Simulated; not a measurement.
# Structure: 1T-CaCl₂ 3 layers

1T-CaCl₂ 3 layers; a = 4.074 Å in the plane. Cell and atoms were relaxed with PBE with D3(BJ) dispersion.

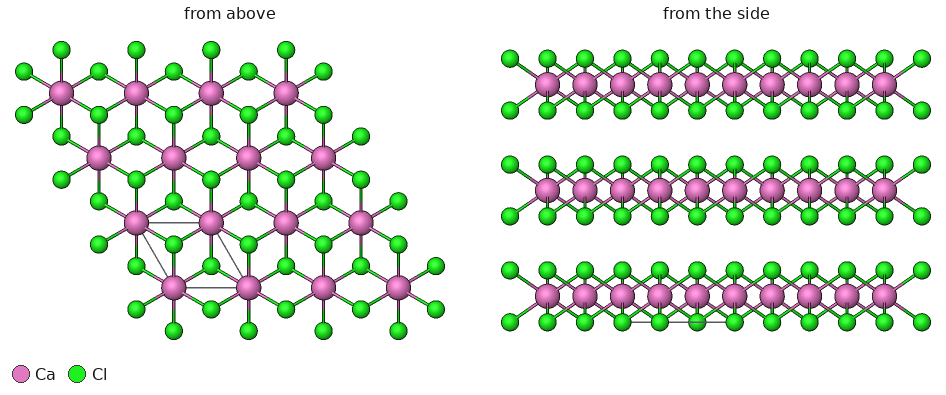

Three layers lie on one another. The gap between them, from the highest nuclei of one to the lowest of the next, measures 2.94 Å, and no bonds cross it. The closest atoms on its two sides are 3.77 Å apart. Each Ca has six Cl neighbours, 2.74–2.75 Å away, at the corners of a distorted octahedron. Seen from above, the upper and lower neighbours of Ca show at different places, turned by about 60°, which tells the octahedron from a prism.

Cost of the run (cell relaxation, PBE-D3(BJ), CaCl2, 9 atoms, k-mesh 12×12×1, cutoff 420 eV): 3.2 min of wall time on 4 threads of Arm Neoverse N1, shared host.
